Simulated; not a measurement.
**YTlF: what a guessed cell relaxes into**

Aim: relax a trial structure of YTlF and see where it ends.

Method: DFT PBE, scalar-relativistic, plane waves, PAW.

### Step 1. Starting point

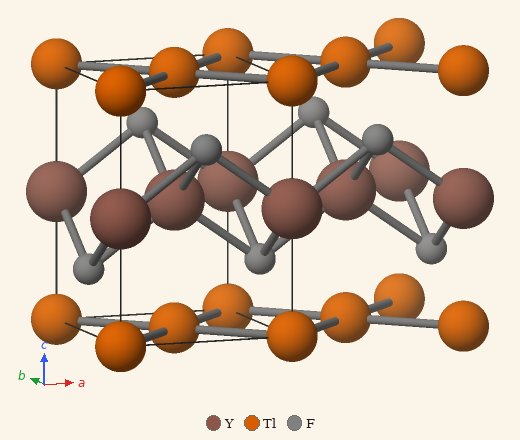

The starting structure, seen slightly off an axis (yttrium brown, thallium orange, fluorine grey). 2×1×1 cells are drawn. Atoms on the faces are drawn again on the opposite ones.

Coordinates:

```cif
data_structure
_symmetry_space_group_name_H-M 'P4/nmm:1'
_symmetry_Int_Tables_number 129
_cell_length_a 4.2786
_cell_length_b 4.2786
_cell_length_c 6.0509
_cell_angle_alpha 90.000
_cell_angle_beta 90.000
_cell_angle_gamma 90.000
_cell_volume 110.77
loop_
_atom_site_label
_atom_site_type_symbol
_atom_site_symmetry_multiplicity
_atom_site_Wyckoff_symbol
_atom_site_fract_x
_atom_site_fract_y
_atom_site_fract_z
_atom_site_occupancy
Y1 Y 2 b 0.50000 0.50000 0.50000 1
Tl1 Tl 2 a 0.00000 0.00000 0.00000 1
F1 F 2 c 0.50000 0.00000 0.75000 1
```

The cell is invented: ordered mixture on the cation sites of antifluorite (P4/nmm, No. 129). Lengths come from tabulated atomic sizes and are only a guess.

### Step 2. Probe: one point on a coarse mesh

input.yaml

```yaml
crystal:
  lattice:
    - [4.27864259, 0.0, 0.0]
    - [0.0, 4.27864259, 0.0]
    - [0.0, 0.0, 6.05091439]
  atoms:
    - { symbol: "Y", position: [0.5, 0.5, 0.5] }
    - { symbol: "Y", position: [0.0, 0.0, 0.5] }
    - { symbol: Tl, position: [0.0, 0.0, 0.0] }
    - { symbol: Tl, position: [0.5, 0.5, 0.0] }
    - { symbol: F, position: [0.5, 0.0, 0.75] }
    - { symbol: F, position: [0.0, 0.5, 0.25] }
basis:
  ecutwfc: 420
kpoints:
  mp_grid: { grid: [4, 4, 4] }
hamiltonian:
  xc: pbe
scf:
  occupations: { method: gaussian, width: 0.1 }
  lower_state_search: "off"
output:
  forces: true
  stress: true
  eigenvalues: true
```

Command:

```sh
$ dft run input.yaml --threads 1 --pin off --max-ram 2048MiB --backend cpu --events-out ev --progress --plain --runs-dir out
```

Log (excerpt; [...] marks lines left out):

```text
[...]
SCF converged after 7 iterations
Free energy (F): -32200.748775 eV
[...]
E sigma→0 (E₀):  -32200.743063 eV
Entropy (-TS):   -0.011424 eV (-1.904 meV/atom)
Fermi energy:    13.088527 eV
[...]
--- Forces (eV/Å), atoms counted from 1 ---
  atom   1  Y     -0.00000000     0.00000000     0.00000000
  atom   2  Y      0.00000000     0.00000000    -0.00000000
  atom   3  Tl     0.00000000     0.00000000    -0.00000000
  atom   4  Tl    -0.00000000     0.00000000     0.00000000
  atom   5  F     -0.00000000     0.00000000    -2.09522759
  atom   6  F      0.00000000     0.00000000     2.09522759
[...]
--- Stress (GPa, compression-positive) ---
       18.126373       0.000000      -0.000000
        0.000000      18.126373      -0.000000
       -0.000000      -0.000000      17.146862
  P = ⅓ Tr σ = 17.7999 GPa (177.999 kbar)
--- Band table (eV; the first three rows and the last of 18) ---
[...]
```

It took 7.4 s on 1 thread of Arm Neoverse N1, shared host; peak memory 0.37 GiB.

From the probe: pressure 17.8 GPa, largest force 2.10 eV/Å, gap on this mesh none (metal). A guess like this is first relaxed loosely on the coarse mesh.

(Part 1 of 3 ends here.)
